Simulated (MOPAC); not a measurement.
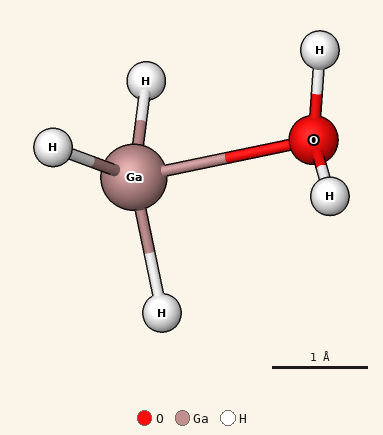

The input geometry (ball-and-stick view, seen at a tilt). Sticks mark near contacts. Bond lengths as drawn: Ga–H 1.49 Å, Ga–O 2.11 Å and H–O 0.99 Å.

**GaH5O: frequency calculation (part 1 of 2)**

- system: GaH5O, SMILES [OH2+][GaH3-]
- method: PM6-D3H4, closed shell, dispersion D3H4 (MOPAC 23.2.5)

The geometry was optimised with PM6-D3H4.

## The input (mol.mop)
```
PM6-D3H4 THERMO(200,600,200) FORCE CHARGE=0 AUX(PRECISION=6) T=10M THREADS=1
frequencies of GaH5O

O     -0.332578 1    -1.141205 1    -0.114839 1
Ga     0.147798 1     0.911971 1    -0.122092 1
H     -0.506475 1    -1.462896 1     0.809627 1
H      0.404734 1    -1.680673 1    -0.506947 1
H      0.298704 1     1.006210 1    -1.605849 1
H     -1.144946 1     1.351453 1     0.485258 1
H      1.373170 1     0.862680 1     0.731988 1
```

Run on 1 thread of Arm Neoverse N1, 98 GiB of memory available, shared host.

Run as:
```bash
mopac mol.mop
```

## The program's output
```
MOPAC v23.2.5
PM6-D3H4 CALCULATION RESULTS

 *  PM6-D3H4   - CORRECT DISPERSION AND HYDROGEN BOND TERMS USING THE D3H4 METHOD
 *
 *
 *
 *                 CHARGE ON SYSTEM = 0
 *
 *
 *
 *  FORCE      - FORCE CALCULATION SPECIFIED
 *  THREADS=1  - MULTI-THREADING NOT USED
 *  AUX        - OUTPUT AUXILIARY INFORMATION
 *  THERMO     - THERMODYNAMIC QUANTITIES TO BE CALCULATED
PM6-D3H4 THERMO(200,600,200) FORCE CHARGE=0 AUX(PRECISION=6) T=10M THREADS=1
 frequencies of GaH5O

   ATOM   CHEMICAL          X               Y               Z
  NUMBER   SYMBOL      (ANGSTROMS)     (ANGSTROMS)     (ANGSTROMS)

     1       O         -0.33257800  *  -1.14120500  *  -0.11483900  *
     2      Ga          0.14779800  *   0.91197100  *  -0.12209200  *
     3       H         -0.50647500  *  -1.46289600  *   0.80962700  *
     4       H          0.40473400  *  -1.68067300  *  -0.50694700  *
     5       H          0.29870400  *   1.00621000  *  -1.60584900  *
     6       H         -1.14494600  *   1.35145300  *   0.48525800  *
     7       H          1.37317000  *   0.86268000  *   0.73198800  *

          CARTESIAN COORDINATES

    NO.       ATOM           X           Y           Z

     1         O         -0.3326     -1.1412     -0.1148
     2        Ga          0.1478      0.9120     -0.1221
     3         H         -0.5065     -1.4629      0.8096
     4         H          0.4047     -1.6807     -0.5069
     5         H          0.2987      1.0062     -1.6058
     6         H         -1.1449      1.3515      0.4853
     7         H          1.3732      0.8627      0.7320

           Empirical Formula: H5 O Ga  =     7 atoms

      MOLECULAR POINT GROUP   :   Cs

      RHF CALCULATION, NO. OF DOUBLY OCCUPIED LEVELS = 7

          HEAT OF FORMATION =     -53.309314 KCALS/MOLE

          CARTESIAN COORDINATE DERIVATIVES

   NUMBER  ATOM         X            Y            Z

     1       O      0.003664     0.007177    -0.006405
     2      Ga      0.001973    -0.003583     0.001571
     3       H     -0.002192     0.002408    -0.004447
     4       H     -0.002477    -0.008059     0.008289
     5       H     -0.000172     0.000133     0.002641
     6       H     -0.002681     0.003613    -0.001327
     7       H      0.001886    -0.001689    -0.000321

 DIPOLE           X         Y         Z       TOTAL
 POINT-CHG.    -3.402     0.669     1.183     3.664
 HYBRID        -0.598     0.167     0.295     0.687
 SUM           -4.000     0.836     1.478     4.345

          GRADIENT NORM =   0.01819

          MOLECULAR WEIGHT =   90.77

          ROTATIONAL CONSTANTS IN CM(-1)

          A =    2.02003346   B =    0.23692930   C =    0.23392269

           PRINCIPAL MOMENTS OF INERTIA IN UNITS OF 10**(-40)*GRAM-CM**2

          A =       13.8576   B =      118.1481   C =      119.6667

          ORIENTATION OF MOLECULE IN FORCE CALCULATION

    NO.       ATOM         X         Y         Z

     1          O      -1.6877   -0.0048   -0.0085
     2         Ga       0.4209   -0.0048   -0.0085
     3          H      -2.0437    0.9234   -0.0085
     4          H      -2.0437   -0.4830    0.7871
     5          H       0.5522   -1.4931   -0.0372
     6          H       0.5523    0.7403   -1.2972
     7          H       0.6492    0.7209    1.2779

    FIRST DERIVATIVES WILL BE USED IN THE CALCULATION OF SECOND DERIVATIVES

          ESTIMATED TIME TO COMPLETE CALCULATION =        0.33 SECONDS

    FOR POINT-GROUP Cs   THERE ARE   2 UNIQUE SYMMETRY FUNCTIONS.

 STEP:   1 TIME =     0.00 SECS, INTEGRAL =      0.00 TIME LEFT:    599.99
 STEP:   2 TIME =     0.00 SECS, INTEGRAL =      0.00 TIME LEFT:    599.99
 STEP:   3 TIME =     0.01 SECS, INTEGRAL =      0.01 TIME LEFT:    599.98
 STEP:   4 TIME =     0.00 SECS, INTEGRAL =      0.01 TIME LEFT:    599.98
 STEP:   5 TIME =     0.01 SECS, INTEGRAL =      0.02 TIME LEFT:    599.98
 STEP:   6 TIME =     0.00 SECS, INTEGRAL =      0.02 TIME LEFT:    599.98
 STEP:   7 TIME =     0.00 SECS, INTEGRAL =      0.02 TIME LEFT:    599.98
 STEP:   8 TIME =     0.01 SECS, INTEGRAL =      0.02 TIME LEFT:    599.97
 STEP:   9 TIME =     0.00 SECS, INTEGRAL =      0.02 TIME LEFT:    599.97
 STEP:  10                       INTEGRAL =      0.02 TIME LEFT:    599.97
 STEP:  11                       INTEGRAL =      0.02 TIME LEFT:    599.97
 STEP:  12                       INTEGRAL =      0.02 TIME LEFT:    599.97
 STEP:  13 TIME =     0.00 SECS, INTEGRAL =      0.02 TIME LEFT:    599.97
 STEP:  14 TIME =     0.01 SECS, INTEGRAL =      0.03 TIME LEFT:    599.96
 STEP:  15 TIME =     0.00 SECS, INTEGRAL =      0.03 TIME LEFT:    599.96
 STEP:  16                       INTEGRAL =      0.03 TIME LEFT:    599.96
 STEP:  17                       INTEGRAL =      0.03 TIME LEFT:    599.96
 STEP:  18                       INTEGRAL =      0.03 TIME LEFT:    599.96
 STEP:  19 TIME =     0.00 SECS, INTEGRAL =      0.03 TIME LEFT:    599.96
 STEP:  20 TIME =     0.01 SECS, INTEGRAL =      0.04 TIME LEFT:    599.95
 STEP:  21 TIME =     0.00 SECS, INTEGRAL =      0.04 TIME LEFT:    599.95

(To convert to Hartree/Bohr^2, multiply by (10^(-21) x N x a0^2)/(4.184 x 627.51) =  0.0642)

           FORCE MATRIX IN MILLIDYNES/ANGSTROM

                  O  1      Ga  2       H  3       H  4       H  5       H  6
 ------------------------------------------------------------------------------
     O    1   5.755931
    Ga    2   0.896400   7.540358
     H    3   3.056358   0.293997   3.773910
     H    4   3.055952   0.293706   1.001551   3.773910
     H    5   0.139327   3.117797   0.050592   0.016845   3.376560
     H    6   0.139119   3.117961   0.016723   0.050078   0.221778   3.376560
     H    7   0.164203   3.108285   0.030710   0.030618   0.220518   0.220482

                  H  7
 ------------------
     H    7   3.370159

          HEAT OF FORMATION =     -53.309314 KCALS/MOLE

          ZERO POINT ENERGY      27.327 KCAL/MOL

           NORMAL COORDINATE ANALYSIS (Total motion = 1 Angstrom)

   Root No.       1         2         3         4         5         6         7         8

                 1 A"      1 A'      2 A"      2 A'      3 A'      3 A"      4 A'      4 A"

                 103.8     393.9     468.5     482.9     574.0     757.3     808.9     840.2

           1   -0.0000    0.3007    0.0000   -0.0043   -0.0186   -0.0000   -0.0156    0.0000
           2    0.0179    0.0018   -0.0123   -0.0042   -0.0260    0.0323    0.0043   -0.0046
           3   -0.0101    0.0032    0.0070   -0.0075   -0.0460   -0.0183    0.0077    0.0026
           4   -0.0000   -0.0767    0.0000    0.0046   -0.0051   -0.0000   -0.0064    0.0000
           5   -0.0009    0.0015    0.0059    0.0030    0.0029   -0.0064   -0.0002   -0.0076
           6    0.0005    0.0027   -0.0033    0.0054    0.0052    0.0036   -0.0003    0.0043
           7    0.0127    0.1787   -0.0920   -0.0858    0.2276   -0.3367   -0.0610    0.0517
           8    0.0231   -0.0455   -0.0518   -0.0446    0.1211   -0.1136   -0.0229    0.0169
           9    0.2984   -0.0999    0.0395   -0.0765    0.2173   -0.0045   -0.0456    0.0014
          10   -0.0127    0.1787    0.0920   -0.0859    0.2275    0.3367   -0.0610   -0.0517
          11   -0.2439   -0.0622   -0.0606   -0.0425    0.1239   -0.0547   -0.0273    0.0075
          12   -0.1735   -0.0904    0.0240   -0.0776    0.2156    0.0997   -0.0431   -0.0152
          13    0.0273    0.0037   -0.3598   -0.2019   -0.0093    0.0785    0.2672   -0.0595
          14   -0.0007    0.0057   -0.0302   -0.0163    0.0013    0.0045    0.0235    0.0115
          15    0.1238   -0.0137    0.0377   -0.0281   -0.0243   -0.0376    0.0024   -0.2137
          16   -0.0273    0.0037    0.3598   -0.2019   -0.0093   -0.0785    0.2672    0.0595
          17   -0.1065   -0.0147   -0.0479   -0.0156   -0.0215    0.0346   -0.0101    0.1891
          18   -0.0632   -0.0021    0.0065   -0.0285   -0.0114    0.0155    0.0214    0.1002
          19    0.0000    0.1693   -0.0000    0.3235    0.2079    0.0000    0.2770   -0.0000
          20    0.1093   -0.0163   -0.0239   -0.0235   -0.0141    0.0612   -0.0211    0.3767
          21   -0.0618   -0.0289    0.0136   -0.0415   -0.0250   -0.0347   -0.0373   -0.2132

   Root No.       9        10        11        12        13        14        15

                 5 A'      6 A'      5 A"      7 A'      8 A'      6 A"      9 A'

                 847.4    1520.5    2376.4    2376.4    2429.0    2473.8    2662.8

           1    0.0005   -0.0388   -0.0000   -0.0001    0.0004    0.0000    0.0129
           2   -0.0016    0.0150    0.0005   -0.0001   -0.0001   -0.0402   -0.0058
           3   -0.0028    0.0265   -0.0003   -0.0002   -0.0001    0.0227   -0.0102
           4   -0.0004   -0.0003   -0.0000   -0.0005    0.0014    0.0000    0.0005
           5   -0.0054    0.0004   -0.0096   -0.0050   -0.0002   -0.0004   -0.0002
           6   -0.0095    0.0008    0.0054   -0.0088   -0.0003    0.0002   -0.0003
           7    0.0082    0.3253    0.0024   -0.0000   -0.0000   -0.1852   -0.1197
           8    0.0050    0.0068   -0.0084   -0.0010    0.0055    0.4296    0.4466
           9    0.0114   -0.3193    0.0003   -0.0002   -0.0023   -0.0001   -0.1339
          10    0.0082    0.3253   -0.0024   -0.0000   -0.0000    0.1852   -0.1197
          11    0.0073   -0.2772   -0.0046    0.0004   -0.0045    0.2213   -0.3448
          12    0.0101   -0.1586    0.0070   -0.0010    0.0037   -0.3682    0.3139
          13   -0.0315   -0.0122   -0.0426   -0.0227   -0.0285   -0.0011    0.0009
          14   -0.0025   -0.0018    0.4687    0.2374    0.3343    0.0087   -0.0054
          15    0.4449    0.0032    0.0230   -0.0189    0.0060   -0.0000   -0.0001
          16   -0.0315   -0.0122    0.0425   -0.0228   -0.0285    0.0011    0.0009
          17    0.3827    0.0036    0.2214   -0.1388   -0.1676    0.0045    0.0027
          18    0.2270    0.0001   -0.4133    0.1943    0.2893   -0.0074   -0.0047
          19    0.0634    0.0126    0.0001    0.0796   -0.0472    0.0000   -0.0044
          20    0.0039    0.0000   -0.0250    0.2473   -0.1532    0.0002    0.0035
          21    0.0068    0.0000    0.0146    0.4370   -0.2714   -0.0001    0.0062

           MASS-WEIGHTED COORDINATE ANALYSIS (NORMAL COORDINATES)

   Root No.       1         2         3         4         5         6         7         8

                 1 A"      1 A'      2 A"      2 A'      3 A'      3 A"      4 A'      4 A"

                 103.8     393.9     468.5     482.9     574.0     757.3     808.9     840.2

           1   -0.0000    0.8554    0.0000   -0.0357   -0.1295   -0.0000   -0.1258    0.0000
           2    0.1472    0.0051   -0.0903   -0.0353   -0.1812    0.2359    0.0351   -0.0335
           3   -0.0833    0.0090    0.0509   -0.0627   -0.3204   -0.1334    0.0621    0.0189
           4   -0.0000   -0.4556    0.0000    0.0808   -0.0735   -0.0000   -0.1079    0.0000
           5   -0.0161    0.0090    0.0906    0.0529    0.0425   -0.0980   -0.0028   -0.1165
           6    0.0091    0.0159   -0.0512    0.0937    0.0751    0.0554   -0.0049    0.0660
           7    0.0262    0.1276   -0.1690   -0.1803    0.3982   -0.6163   -0.1237    0.0948
           8    0.0477   -0.0325   -0.0952   -0.0937    0.2118   -0.2080   -0.0464    0.0310
           9    0.6167   -0.0714    0.0726   -0.1607    0.3802   -0.0082   -0.0925    0.0025
          10   -0.0262    0.1276    0.1690   -0.1804    0.3981    0.6163   -0.1237   -0.0948
          11   -0.5041   -0.0444   -0.1113   -0.0894    0.2169   -0.1001   -0.0553    0.0138
          12   -0.3584   -0.0646    0.0441   -0.1631    0.3773    0.1826   -0.0874   -0.0279
          13    0.0565    0.0026   -0.6612   -0.4242   -0.0163    0.1436    0.5420   -0.1091
          14   -0.0014    0.0041   -0.0555   -0.0343    0.0023    0.0082    0.0477    0.0210
          15    0.2559   -0.0098    0.0694   -0.0589   -0.0425   -0.0689    0.0049   -0.3916
          16   -0.0565    0.0026    0.6612   -0.4241   -0.0163   -0.1436    0.5420    0.1091
          17   -0.2201   -0.0105   -0.0880   -0.0329   -0.0376    0.0633   -0.0204    0.3465
          18   -0.1305   -0.0015    0.0119   -0.0598   -0.0199    0.0284    0.0434    0.1837
          19    0.0000    0.1209   -0.0000    0.6797    0.3638    0.0000    0.5619   -0.0000
          20    0.2258   -0.0117   -0.0440   -0.0493   -0.0247    0.1121   -0.0427    0.6904
          21   -0.1278   -0.0206    0.0249   -0.0872   -0.0437   -0.0634   -0.0756   -0.3907

   Root No.       9        10        11        12        13        14        15

                 5 A'      6 A'      5 A"      7 A'      8 A'      6 A"      9 A'

                 847.4    1520.5    2376.4    2376.4    2429.0    2473.8    2662.8
```

The MOPAC run behind this (7 atoms in its input) took 0.08 s on one thread of Arm Neoverse N1. The machine was shared with other jobs, which can slow a run.
